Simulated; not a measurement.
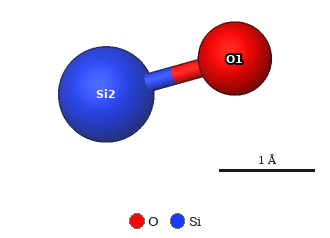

*The structure as given in the input (ball-and-stick view, seen at a tilt; atoms are numbered from 1 in the order of the input).*

Bond lengths as drawn: O–Si 1.51 Å.

Run report: SiO, frequency calculation

- system: SiO
- method: wB97M-V/def2-TZVPD, RKS

The geometry was optimised with wB97M-V/def2-TZVPD. Figures and captions count atoms from 1; the log counts them from 0 in places.

Output:
```
Functional definition: wB97M-V
  name "wB97M-V"
  parameter omega = 0.3/bohr
  parameter cx = 0.15
  parameter cx01 = 1.007
  parameter cx10 = 0.259
  parameter css00 = 0.443
  parameter css04 = -1.437
  parameter css10 = -4.535
  parameter css20 = -3.390
  parameter css43 = 4.278
  parameter cos00 = 1.000
  parameter cos10 = 1.358
  parameter cos20 = 2.924
  parameter cos21 = -8.812
  parameter cos60 = -1.390
  parameter cos61 = 9.142
  parameter b = 6.0
  parameter c = 0.01
  gx(w, u) = 1 - cx + cx01*u + cx10*w
  gss(w, u) = css00 + css04*u^4 + css10*w + css20*w^2 + css43*w^4*u^3
  gos(w, u) = cos00 + cos10*w + (cos20 + cos21*u)*w^2 + (cos60 + cos61*u)*w^6
  exchange = spin_sum(e_x_unif_sr(omega)*gx(b97_w, b97_u_x)) + cx*exact_x_sr(omega) + exact_x_lr(omega)
  correlation = spin_sum(e_c_pw_mod_same_spin*gss(b97_w, b97_u_same))
      + integral(e_c_pw_mod_opposite_spin*gos(b97_w_opposite, b97_u_opposite)) + vv10(b, c)
468 factors; their error is unknown
136 factors; integrals over basis functions are off by at most 4.7e-5 eV
mean field evaluation 1: about -9917.3902 eV, gradient 6.4e1 eV
mean field evaluation 2: about -9888.4490 eV, gradient 1.3e2 eV
mean field evaluation 4: about -9925.0033 eV, gradient 1.3e0 eV
mean field evaluation 8: about -9925.0154 eV, gradient 8.7e-3 eV
mean field -9925.01536759 eV, -364.7375873420 hartree, gradient 2.1e-5 eV, S^2 0.000000; 0 other end points of the search recorded, 0 dependent functions left out
the calculation of the forces begins
reference -9925.01540991 eV, -364.7375888972 hartree; 11, 11 occupied and 72, 72 virtual orbitals, 468 factors
these checks for a lower state are left out or cut short: stability, starts, cluster_reference, orbital_swaps, neighbouring_geometries, increment
468 factors; their error is unknown
136 factors; integrals over basis functions are off by at most 4.7e-5 eV
mean field evaluation 16: about -9925.0074 eV, gradient 1.6e-1 eV
mean field -9925.01536759 eV, -364.7375873420 hartree, gradient 8.2e-7 eV, S^2 0.000000; 0 other end points of the search recorded, 0 dependent functions left out
the calculation of the forces begins
reference -9925.01540991 eV, -364.7375888972 hartree; 11, 11 occupied and 72, 72 virtual orbitals, 468 factors
these checks for a lower state are left out or cut short: stability, starts, cluster_reference, orbital_swaps, neighbouring_geometries, increment
468 factors; their error is unknown
136 factors; integrals over basis functions are off by at most 4.7e-5 eV
mean field -9925.01536759 eV, -364.7375873420 hartree, gradient 8.2e-7 eV, S^2 0.000000; 0 other end points of the search recorded, 0 dependent functions left out
the calculation of the forces begins
reference -9925.01540991 eV, -364.7375888972 hartree; 11, 11 occupied and 72, 72 virtual orbitals, 468 factors
these checks for a lower state are left out or cut short: stability, starts, cluster_reference, orbital_swaps, neighbouring_geometries, increment
468 factors; their error is unknown
136 factors; integrals over basis functions are off by at most 4.7e-5 eV
mean field evaluation 32: about -9925.0154 eV, gradient 7.7e-5 eV
mean field -9925.01536759 eV, -364.7375873420 hartree, gradient 8.2e-7 eV, S^2 0.000000; 0 other end points of the search recorded, 0 dependent functions left out
the calculation of the forces begins
reference -9925.01540991 eV, -364.7375888972 hartree; 11, 11 occupied and 72, 72 virtual orbitals, 468 factors
these checks for a lower state are left out or cut short: stability, starts, cluster_reference, orbital_swaps, neighbouring_geometries, increment
468 factors; their error is unknown
136 factors; integrals over basis functions are off by at most 4.7e-5 eV
mean field -9925.01536759 eV, -364.7375873420 hartree, gradient 8.2e-7 eV, S^2 0.000000; 0 other end points of the search recorded, 0 dependent functions left out
the calculation of the forces begins
reference -9925.01540991 eV, -364.7375888972 hartree; 11, 11 occupied and 72, 72 virtual orbitals, 468 factors
these checks for a lower state are left out or cut short: stability, starts, cluster_reference, orbital_swaps, neighbouring_geometries, increment
468 factors; their error is unknown
136 factors; integrals over basis functions are off by at most 4.7e-5 eV
mean field -9925.01517349 eV, -364.7375802087 hartree, gradient 1.6e-6 eV, S^2 0.000000; 0 other end points of the search recorded, 0 dependent functions left out
the calculation of the forces begins
reference -9925.01521581 eV, -364.7375817642 hartree; 11, 11 occupied and 72, 72 virtual orbitals, 468 factors
these checks for a lower state are left out or cut short: stability, starts, cluster_reference, orbital_swaps, neighbouring_geometries, increment
468 factors; their error is unknown
136 factors; integrals over basis functions are off by at most 4.7e-5 eV
mean field -9925.01517506 eV, -364.7375802665 hartree, gradient 5.9e-7 eV, S^2 0.000000; 0 other end points of the search recorded, 0 dependent functions left out
the calculation of the forces begins
reference -9925.01521737 eV, -364.7375818215 hartree; 11, 11 occupied and 72, 72 virtual orbitals, 468 factors
these checks for a lower state are left out or cut short: stability, starts, cluster_reference, orbital_swaps, neighbouring_geometries, increment
468 factors; their error is unknown
136 factors; integrals over basis functions are off by at most 4.7e-5 eV
mean field evaluation 64: about -9925.0154 eV, gradient 8.2e-7 eV
mean field -9925.01536759 eV, -364.7375873420 hartree, gradient 8.2e-7 eV, S^2 0.000000; 0 other end points of the search recorded, 0 dependent functions left out
the calculation of the forces begins
reference -9925.01540991 eV, -364.7375888972 hartree; 11, 11 occupied and 72, 72 virtual orbitals, 468 factors
these checks for a lower state are left out or cut short: stability, starts, cluster_reference, orbital_swaps, neighbouring_geometries, increment
468 factors; their error is unknown
136 factors; integrals over basis functions are off by at most 4.7e-5 eV
mean field -9925.01536759 eV, -364.7375873420 hartree, gradient 8.2e-7 eV, S^2 0.000000; 0 other end points of the search recorded, 0 dependent functions left out
the calculation of the forces begins
reference -9925.01540991 eV, -364.7375888972 hartree; 11, 11 occupied and 72, 72 virtual orbitals, 468 factors
these checks for a lower state are left out or cut short: stability, starts, cluster_reference, orbital_swaps, neighbouring_geometries, increment
468 factors; their error is unknown
136 factors; integrals over basis functions are off by at most 4.7e-5 eV
mean field -9925.01536759 eV, -364.7375873420 hartree, gradient 8.2e-7 eV, S^2 0.000000; 0 other end points of the search recorded, 0 dependent functions left out
the calculation of the forces begins
reference -9925.01540991 eV, -364.7375888972 hartree; 11, 11 occupied and 72, 72 virtual orbitals, 468 factors
these checks for a lower state are left out or cut short: stability, starts, cluster_reference, orbital_swaps, neighbouring_geometries, increment
468 factors; their error is unknown
136 factors; integrals over basis functions are off by at most 4.7e-5 eV
mean field -9925.01536759 eV, -364.7375873420 hartree, gradient 8.2e-7 eV, S^2 0.000000; 0 other end points of the search recorded, 0 dependent functions left out
the calculation of the forces begins
reference -9925.01540991 eV, -364.7375888972 hartree; 11, 11 occupied and 72, 72 virtual orbitals, 468 factors
these checks for a lower state are left out or cut short: stability, starts, cluster_reference, orbital_swaps, neighbouring_geometries, increment
468 factors; their error is unknown
136 factors; integrals over basis functions are off by at most 4.7e-5 eV
mean field -9925.01517506 eV, -364.7375802665 hartree, gradient 5.9e-7 eV, S^2 0.000000; 0 other end points of the search recorded, 0 dependent functions left out
the calculation of the forces begins
reference -9925.01521737 eV, -364.7375818215 hartree; 11, 11 occupied and 72, 72 virtual orbitals, 468 factors
these checks for a lower state are left out or cut short: stability, starts, cluster_reference, orbital_swaps, neighbouring_geometries, increment
468 factors; their error is unknown
136 factors; integrals over basis functions are off by at most 4.7e-5 eV
mean field evaluation 96: about -9925.0152 eV, gradient 2.1e-4 eV
mean field -9925.01517349 eV, -364.7375802087 hartree, gradient 1.6e-6 eV, S^2 0.000000; 0 other end points of the search recorded, 0 dependent functions left out
the calculation of the forces begins
reference -9925.01521581 eV, -364.7375817642 hartree; 11, 11 occupied and 72, 72 virtual orbitals, 468 factors
Total energy: -9925.01540991 eV, -364.7375888972 hartree
Atom 0 at    -0.640502     0.231428    -0.323900 Å, force     0.000041    -0.000015     0.000021 eV/Å
Atom 1 at     0.640502    -0.231428     0.323900 Å, force    -0.000041     0.000015    -0.000021 eV/Å
Dipole moment:     0.590804    -0.213471     0.298768 e Å
Vibrations: 1284.71 cm⁻¹, zero-point energy 0.079642 eV
```

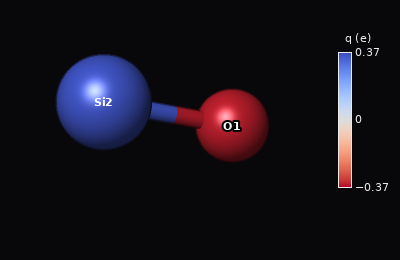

*Mulliken charges, as the colour of each atom (ball-and-stick view, seen at a tilt; atoms are numbered from 1 in the order of the input).*

By element: O −0.35 and Si +0.35 e.

This output came from the following input.

Input file:
```yaml
crystal:
  periodic: [false, false, false]
  atoms:
    - {symbol: O, position_ang: [-0.640502, 0.231428, -0.323900]}
    - {symbol: Si, position_ang: [0.640502, -0.231428, 0.323900]}
basis:
  gaussian:
    orbitals: def2-TZVPD
hamiltonian:
  xc: {name: wB97M-V}
phonons:
  temperatures: {t_min: 298.15, t_max: 298.15, t_step: 1}
```

Command:
```bash
dft run molecule.yaml --threads 1 --pin off --max-ram 3480MiB --events-out events.jsonl --progress --plain --runs-dir runs
```

Summary:

| quantity | value |
| --- | --- |
| outcome | converged |
| total energy | −364.737589 hartree |
| basis functions | 83 |
| largest force | 0.000 eV/Å |
| zero-point energy | 0.002927 hartree |
| dipole moment | 3.34 D |
| wavenumbers, lowest and highest | 1285 cm⁻¹ |
| hardware | 1 thread of Intel Xeon (Granite Rapids), 192 GiB of memory available, shared host |
| wall time | 13 s |
| peak memory | 0.16 GiB |
